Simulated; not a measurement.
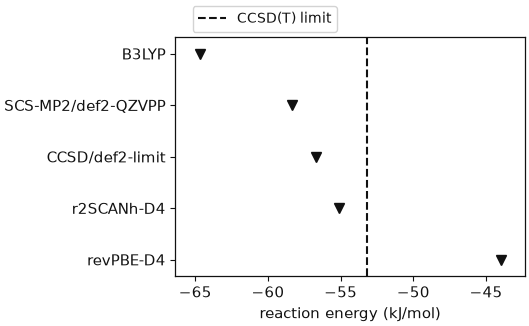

Electronic reaction energy of C₃H₁₀Si (CC(C)[SiH3]) + NH₃ (N) → SiNH₅ (N[SiH3]) + C₃H₈ (CCC) (SMILES in brackets) at several levels (functionals in def2-TZVPP unless a basis is named), isolated molecules at PBE0-D4 triple-zeta geometries, minima by their frequencies, no zero-point or thermal terms. The line is frozen-core CCSD(T) at the basis limit (MP2 extrapolated from triple and quadruple zeta, plus CCSD(T) less MP2 in a smaller set). No dispersion term is added to B3LYP. The distance of SCS-MP2/def2-QZVPP to the limit includes basis error.

Which level comes closest to the line (CCSD(T) limit), and which misses most?

Answer. Closest r2SCANh-D4 (−55.1 kJ/mol), against −53.2 kJ/mol; farthest B3LYP (−64.7 kJ/mol).

What range do the values span, the line included?

Answer. From −64.7 kJ/mol (B3LYP) to −44.0 kJ/mol (revPBE-D4).
